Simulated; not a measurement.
```yaml
crystal:
  lattice:
    - [5.33027, 0.00000, 0.00000]
    - [0.00000, 15.32290, 0.00000]
    - [0.00000, 0.00000, 5.76697]
  atoms:
    - { symbol: Tl, position: [0.00000, 0.41097, 0.25000] }
    - { symbol: Tl, position: [0.50000, 0.91097, 0.25000] }
    - { symbol: Tl, position: [0.00000, 0.58903, 0.75000] }
    - { symbol: Tl, position: [0.50000, 0.08903, 0.75000] }
    - { symbol: Sb, position: [0.00000, 0.02540, 0.25000] }
    - { symbol: Sb, position: [0.50000, 0.52540, 0.25000] }
    - { symbol: Sb, position: [0.00000, 0.97460, 0.75000] }
    - { symbol: Sb, position: [0.50000, 0.47460, 0.75000] }
    - { symbol: Sb, position: [0.00000, 0.76541, 0.25000] }
    - { symbol: Sb, position: [0.50000, 0.26541, 0.25000] }
    - { symbol: Sb, position: [0.00000, 0.23459, 0.75000] }
    - { symbol: Sb, position: [0.50000, 0.73459, 0.75000] }
    - { symbol: As, position: [0.00000, 0.19981, 0.25000] }
    - { symbol: As, position: [0.50000, 0.69981, 0.25000] }
    - { symbol: As, position: [0.00000, 0.80019, 0.75000] }
    - { symbol: As, position: [0.50000, 0.30019, 0.75000] }
```

Space group Cmcm; a cell that goes back to a database of computed crystals (as listed there, or changed since), not necessarily the ambient phase; started from the YSi2Ni-63 prototype, which need not be the ambient phase.

Computed with DFT, r2SCAN+rVV10, plane waves, PAW.

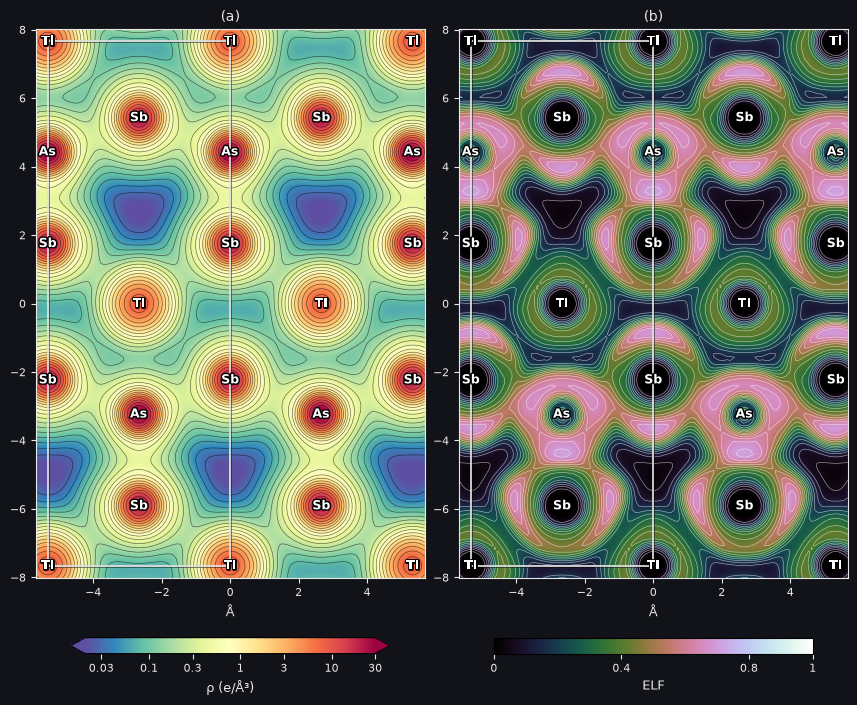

TlSb2As. (a) valence pseudo-density; (b) ELF on the (001) plane of the conventional cell.

The density is the valence pseudo-density of a PAW calculation; it isn't the true density close to the nuclei.

Question: What do the fields say about this system?

Answer: Atoms in the plane: Tl, Sb and As. Sb–As (2.67 Å): the density is about 0.43 e/Å³ at the midpoint; the ELF peaks at about 0.70 between the atoms. Tl–Sb (3.19 Å): ρ is about 0.2 e/Å³ halfway; the ELF is about 0.35 at the midpoint; no localised pair shows between them. Tl–As (3.24 Å): the density is about 0.14 e/Å³ at the midpoint; the ELF is about 0.15 at the midpoint. Sb–As (2.85 Å): the density is about 0.32 e/Å³ at the midpoint; the ELF is about 0.55 at the midpoint. Tl–Sb (3.48 Å): ρ is about 0.12 e/Å³ halfway; the ELF is about 0.20 at the midpoint; no shared electron pair shows on this line. Between the atoms the lowest density in this plane is 0.02 e/Å³.

Timing: the r2SCAN+rVV10 single point behind this (8 atoms in its input) took 55 s of wall time on 4 threads of Arm Neoverse V1, with a peak memory of 2.2 GiB. The command was `dft run input.yaml --threads 4 --pin off --max-ram 4608MiB --backend cpu --events-out ev --progress --plain --runs-dir out`. The host was shared, so the time is rough. The program was a development build.
